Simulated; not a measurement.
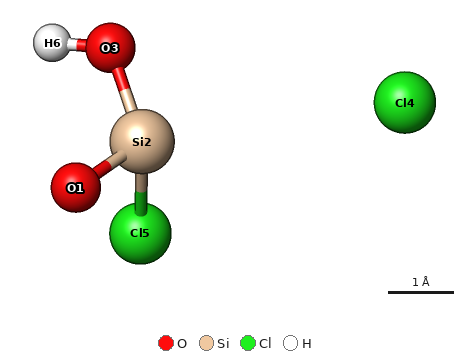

**Figure 1.** The structure as given in the input (ball-and-stick view, seen at a tilt; atoms are numbered from 1 in the order of the input). Sticks are drawn by distance; a stretched bond gets none, so the picture shows separate pieces. Bond lengths as drawn: Cl–Si 2.03 Å, H–O 0.96 Å and O–Si 1.62 to 1.65 Å.

## Single-point calculation of SiHCl$_{2}$O$_{2}$

- system: SiHCl$_{2}$O$_{2}$, multiplicity 2
- method: B2PLYP/cc-pVDZ, UKS

A bond length was changed on purpose from its optimised value. The run did not end well.

## Input
```yaml
basis:
  gaussian:
    orbitals: cc-pVDZ
crystal:
  periodic: [false, false, false]
  atoms:
    - {symbol: O, position_ang: [-0.089089, 1.177390, 3.098379]}
    - {symbol: Si, position_ang: [0.866111, 1.037690, 1.763079]}
    - {symbol: O, position_ang: [2.188911, 0.140690, 2.001679]}
    - {symbol: Cl, position_ang: [-1.218400, -0.789200, -1.696000]}
    - {symbol: Cl, position_ang: [1.248411, 3.008490, 1.452579]}
    - {symbol: H, position_ang: [2.731111, 0.343290, 2.767979]}
magnetization:
  spin_polarized: true
  initial_magnetization: 1
hamiltonian:
  xc: {name: B2PLYP}
correlation:
  frozen_orbitals: {Cl: 5, H: 0, O: 1, Si: 5}
accuracy: high
output:
  orbitals: {seedname: orbitals}
```

Run as:
```bash
dft run input.yaml --threads 1 --pin off --max-ram 3480MiB --events-out events.jsonl --progress --plain --runs-dir runs
```

## The program's output
```
Functional definition: B2PLYP
  name "B2PLYP"
  parameter a = 0.53
  parameter c = 0.27
  exchange = (1 - a)*b88_x + a*exact_x
  correlation = (1 - c)*lyp_c + c*(mp2_os + mp2_ss)
1838 factors; integrals over basis functions are off by at most 3.4e-9 eV
mean field evaluation 1: about -37001.7838 eV, gradient 4.7e1 eV
mean field evaluation 2: about -37001.8146 eV, gradient 4.7e1 eV
mean field evaluation 4: about -37007.9107 eV, gradient 2.6e1 eV
mean field evaluation 8: about -37011.0424 eV, gradient 7.6e-1 eV
mean field evaluation 16: about -37011.2926 eV, gradient 2.2e0 eV
mean field evaluation 32: about -37011.4075 eV, gradient 8.6e-3 eV
mean field evaluation 64: about -37011.4056 eV, gradient 4.3e-2 eV
mean field evaluation 96: about -37011.4077 eV, gradient 3.7e-8 eV
mean field evaluation 128: about -37011.4065 eV, gradient 1.8e-1 eV
mean field evaluation 160: about -37011.3861 eV, gradient 7.2e-2 eV
mean field evaluation 192: about -37010.9364 eV, gradient 1.6e0 eV
mean field evaluation 224: about -37010.2689 eV, gradient 5.1e0 eV
```

## Outcome

- outcome: stopped at the time limit
- hardware: 1 thread of Arm Neoverse V2, 24 GiB of memory available, shared host
- wall time: 3.4 min
- peak memory: 0.69 GiB

## Diagnosis

The run was cut off by its time limit, so the output is incomplete.
